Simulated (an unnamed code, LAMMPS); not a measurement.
# Amorphous carbon (207 atoms): cheaper and dearer calculations compared, part 3 of 3

Aim: see how far forces, energy and pressure of amorphous carbon (207 atoms) move when the settings change, and what each change costs. A setting counts as converged where the r.m.s. difference of forces stays under 1 % of the r.m.s. force.

unnamed code; Kohn-Sham DFT, PBE, PAW (set soft_2), plane waves.

The cell: 207 C. The quench rate of 200 K/ps is orders of magnitude faster than experiment. The network of bonds at the start is that of the classical potential that made the cell. The Brillouin zone is sampled at Γ only, in a cell whose shortest periodic width is 13 Å.

So far. Step 7 (Functional r2SCAN (500 eV)): Forces differ from the reference by 84 meV/Å r.m.s., 5.8 % of their size; the pressure by -3.3 GPa. It took 3.5 min and 17 cycles; the reference's time can't be set against it, since the two runs asked for unlike analyses. Step 8 (Other settings): The program set the tetrahedra aside and kept another filling, so they aren't tested. Forces differ from the reference by 39 meV/Å r.m.s., 2.7 % of their size; the energy by +0.52 meV/atom.

## Step 11: Distances and neighbours

Bonds and neighbours are counted at the geometry of the runs.

Density 2.00 g/cm³, 9.948 Å³ an atom.

Pair distribution function in bins of 0.2 Å:

| r (Å) | total |
| --- | --- |
| 1.30 | 0.02 |
| 1.50 | 4.92 |
| 1.70 | 0.27 |
| 1.90 | 0.00 |
| 2.10 | 0.00 |
| 2.30 | 0.14 |
| 2.50 | 2.02 |
| 2.70 | 1.47 |
| 2.90 | 0.63 |
| 3.10 | 0.83 |
| 3.30 | 1.01 |
| 3.50 | 1.00 |
| 3.70 | 1.04 |
| 3.90 | 1.21 |
| 4.10 | 0.89 |
| 4.30 | 0.85 |
| 4.50 | 1.08 |
| 4.70 | 0.99 |
| 4.90 | 1.06 |
| 5.10 | 1.03 |
| 5.30 | 1.00 |
| 5.50 | 0.96 |
| 5.70 | 1.01 |
| 5.90 | 0.98 |
| 6.10 | 1.02 |
| 6.30 | 0.98 |

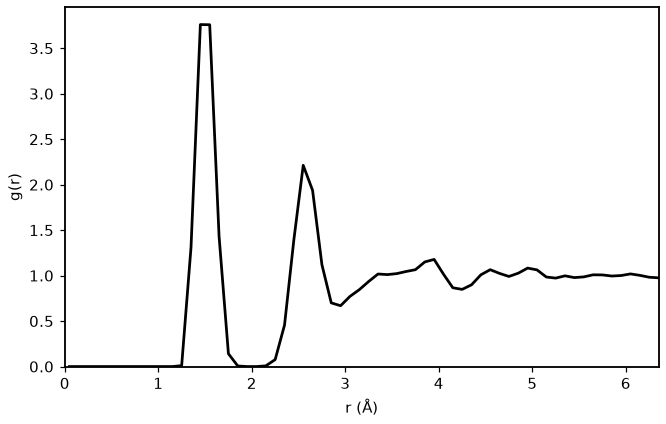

Pair distribution functions, lightly smoothed.

Bonds by pair of elements; cutoffs follow the first minimum of g(r), held within bounds set by covalent radii, and pairs that aren't listed don't count as bonded:

| pair A-B | cutoff (Å) | bonds | mean length (Å) | spread (Å) | shortest (Å) | B about A | A about B |
| --- | --- | --- | --- | --- | --- | --- | --- |
| C-C | 1.85 | 309 | 1.51 | 0.054 | 1.40 | 2.99 | 2.99 |

How many atoms have how many bonded neighbours:

| element | mean | 2 | 3 | 4 |
| --- | --- | --- | --- | --- |
| C | 2.99 | 11 | 188 | 8 |

Rings of the network by King's shortest-path rule, up to 12 atoms, one path for each pair of neighbours; H, halogens, alkali and alkaline-earth atoms are left out, and the last column divides by all other atoms, bonded or not:

| ring size (atoms) | rings | per network atom |
| --- | --- | --- |
| 5 | 2 | 0.01 |
| 6 | 16 | 0.077 |
| 7 | 21 | 0.101 |
| 8 | 24 | 0.116 |
| 9 | 27 | 0.13 |
| 10 | 24 | 0.116 |
| 11 | 21 | 0.101 |
| 12 | 9 | 0.043 |

Counting bonds as in the table, 91 % of C atoms have 3 bonded neighbours. Read as hybridisation, 4 % of the carbon is sp3 and 91 % sp2. Rings of 9 atoms are the most common (19 % of those counted); sizes run from 5 to 12, where the search stops.

A closer look about C64, which has 2 bonded neighbours where the commonest count for C is 3: 18 atoms, nearest first, numbered in the order of the input, with positions taken from that point.

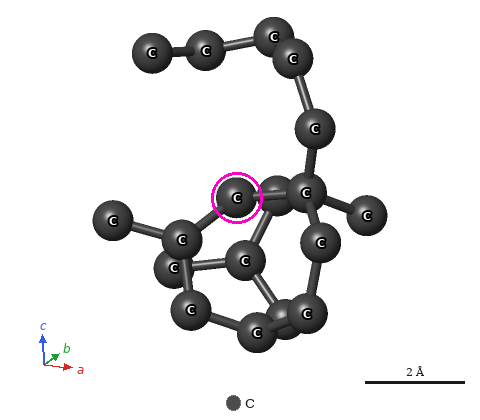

The atoms of the table, within 3.4 Å (arrows a, b, c point along x, y, z); some may hide others; the central atom is ringed.

| atom | x | y | z | distance (Å) | bonds | intrinsic-atomic-orbital charge (e) | Fx | Fy | Fz (eV/Å) |
| --- | --- | --- | --- | --- | --- | --- | --- | --- | --- |
| C64 | 0.00 | 0.00 | 0.00 | 0.00 | 2 | -0.06 | -0.23 | -3.24 | -0.47 |
| C151 | -0.65 | -1.22 | -0.60 | 1.51 | 3 | -0.02 | 1.60 | 1.76 | 0.32 |
| C193 | 1.51 | 0.20 | 0.23 | 1.54 | 4 | 0.02 | 1.26 | -1.40 | -1.40 |
| C104 | 1.87 | -0.02 | 1.73 | 2.55 | 3 | 0.01 | -0.13 | -0.03 | 2.05 |
| C26 | -0.26 | -1.69 | -1.91 | 2.56 | 3 | 0.01 | -0.94 | 1.06 | -0.35 |
| C4 | -1.97 | -1.69 | -0.19 | 2.61 | 3 | 0.00 | -1.83 | 0.16 | -1.41 |
| C45 | 2.41 | -1.00 | -0.35 | 2.63 | 3 | 0.06 | 0.17 | -1.84 | -2.62 |
| C181 | 2.24 | 1.42 | -0.57 | 2.71 | 3 | -0.03 | 1.71 | 0.63 | -1.27 |
| C13 | -0.75 | 1.74 | -2.02 | 2.77 | 3 | 0.00 | 0.71 | 0.18 | -1.25 |
| C207 | 0.94 | -1.11 | -2.43 | 2.83 | 3 | 0.03 | 0.66 | 0.06 | 0.78 |
| C201 | -0.51 | 2.79 | -0.93 | 2.99 | 3 | 0.00 | -0.41 | -0.34 | -1.40 |
| C113 | -1.21 | 1.20 | 2.63 | 3.14 | 3 | 0.01 | -1.25 | -0.04 | 0.01 |
| C130 | 2.23 | -1.35 | -1.78 | 3.16 | 3 | 0.02 | -0.18 | 1.69 | 3.06 |
| C198 | 1.13 | 0.54 | 2.97 | 3.22 | 3 | -0.02 | 0.98 | -1.35 | -1.99 |
| C100 | 0.33 | 1.32 | -3.01 | 3.31 | 2 | -0.05 | -1.64 | -0.56 | 2.20 |
| C95 | 0.13 | 1.64 | 2.95 | 3.38 | 3 | -0.01 | -0.61 | -0.15 | 0.87 |
| C165 | -2.19 | 1.35 | -2.24 | 3.42 | 3 | 0.00 | -1.88 | 2.07 | 1.23 |
| C129 | -1.70 | -0.22 | 2.98 | 3.43 | 3 | -0.04 | 1.35 | -0.27 | 3.09 |

The column of bonds counts only the pairs C-C within 1.85 Å; other neighbours, such as metal atoms beside each other in a compound, aren't counted, and periodic images can show an atom twice.

## Step 12: What came out

| Property | Result |
| --- | --- |
| free energy per atom | -249.8469 eV/atom |
| pressure | -21.79 GPa |
| r.m.s. force component | 1.46 eV/Å |
| wall time of the 6 DFT runs | 13 min |

What this shows: No finished run tests a higher cutoff or a denser k-mesh on its own, so convergence there is open, and in a cell without a clear gap sampling can be the largest error. Of the numerical variants, basis.xc_grid = 1, scf.lower_state_search = "off", scf.occupations.method = "tetrahedron_uncorrected" and scf.occupations.width removed (2.7 %) and cutoff 300 eV (3.5 %) lie over 1 %. Among the changes of functional, dispersion, potentials or spin set against this reference, functional r2SCAN (500 eV) moves the forces most, by 84 meV/Å r.m.s. (5.8 %).

7 levels are partly filled, by over 2 % (at Γ alone): no clear gap opens at this level. Levels of broken or missing bonds inside a gap of the host would look the same. Forces differ by site in this geometry: C atoms with 2 neighbours bear 3.3 eV/Å on average, against 2.3 eV/Å for those with 3. Counting bonds as in the table, 91 % of C atoms have 3 bonded neighbours. Read as hybridisation, 4 % of the carbon is sp3 and 91 % sp2.

Caveats: The geometry was minimised with a classical potential after classical dynamics and isn't relaxed at this level: its force components are 1.5 eV/Å r.m.s. The stress is far from hydrostatic: its diagonal is -19.4, -24.8, -21.2 GPa, compression counted positive. The pressure of -22 GPa belongs to a cell and atoms that aren't relaxed at this level.

Measured cost of this study's runs, whether or not they are used above (C, 207 atoms), on shared hosts:

| program | run | level | k-mesh | cutoff | hardware | runs | wall time |
| --- | --- | --- | --- | --- | --- | --- | --- |
| unnamed code | SCF and DOS | PBE | 1×1×1 | 420 eV | 4 threads of Arm Neoverse V2 | 2 | 85 s to 2.6 min each |
| unnamed code | SCF and DOS | r2SCAN | 1×1×1 | 500 eV | 4 threads of Arm Neoverse V2 | 2 | 3.3 to 3.5 min each |
| unnamed code | SCF and DOS | PBE+D4 | 1×1×1 | 420 eV | 4 threads of Arm Neoverse V2 | 1 | 82 s |
| unnamed code | SCF and DOS (altered settings) | PBE | 1×1×1 | 300 eV | 4 threads of Arm Neoverse V2 | 1 | 56 s |

[Hosts, paths, dates, database ids (printed as entryN), source tags and the programs' standing remarks are cut or masked in the printed files.]
